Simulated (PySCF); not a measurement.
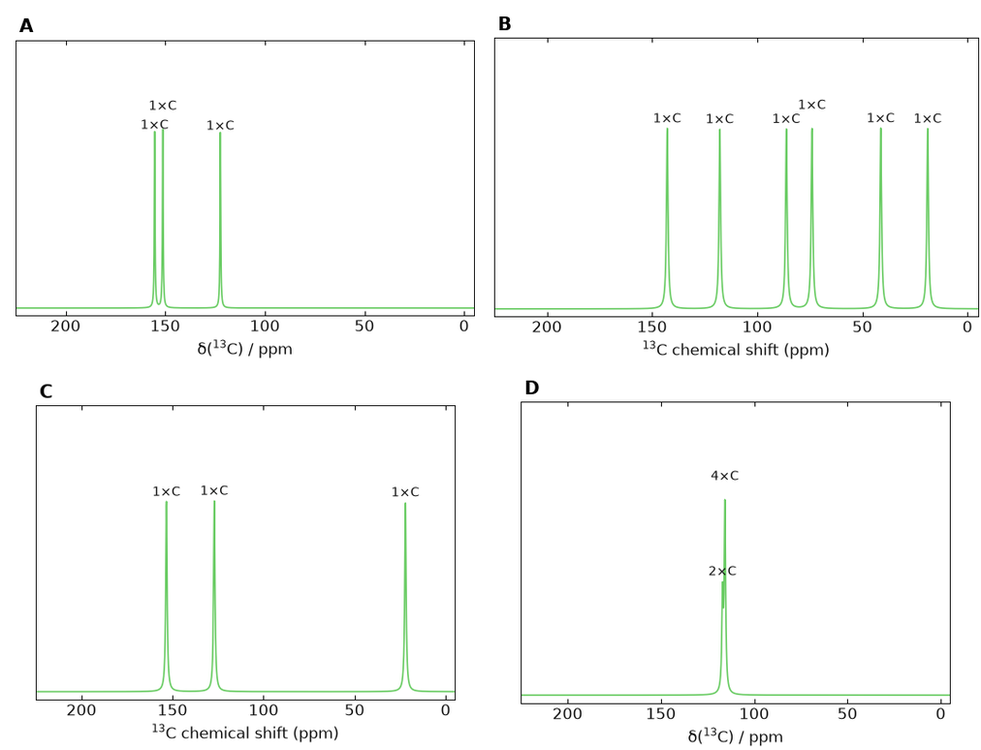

GIAO shifts, PBE0/pcSseg-1, PySCF 2.14.0, at a GFN2-xTB geometry (no frequency check), against TMS for ¹³C computed at the same level. Gas phase, fully decoupled, line heights follow the number of nuclei, widths are arbitrary (no quadrupolar broadening); values of one conformer, averaged over methyl-type rotors and exact or near symmetry.

**Assign the panels.**
1. C₆H₅Cl, SMILES C#C[C@@H]1C(=C)[C@H]1Cl
2. C₃H₂ClNS, SMILES Clc1cscn1
3. C₃H₄ClF, SMILES C/C(Cl)=C/F
4. C₆N₄ (tetracyanoethylene), SMILES N#CC(C#N)=C(C#N)C#N

A: 2 (155.3 (1 C), 151.2 (1 C), 122.3 (1 C) ppm)
B: 1 (142.8 (1 C), 117.8 (1 C), 86.1 (1 C), 73.9 (1 C), 41.2 (1 C), 18.9 (1 C) ppm)
C: 3 (153.3 (1 C), 127.0 (1 C), 22.1 (1 C) ppm)
D: 4 (116.9 (2 C), 115.7 (4 C) ppm)

Limits of at least one run: the tight-binding geometry is rougher than a DFT one and adds to the error.

Time and hardware: 4 timed runs behind this (PBE0/pcSseg-1 NMR shielding; inputs of 8 to 12 atoms) took 7.3 to 18 s of wall time each, on one thread of AMD EPYC 7B13 or Arm Neoverse V2. The hosts were shared with other jobs.
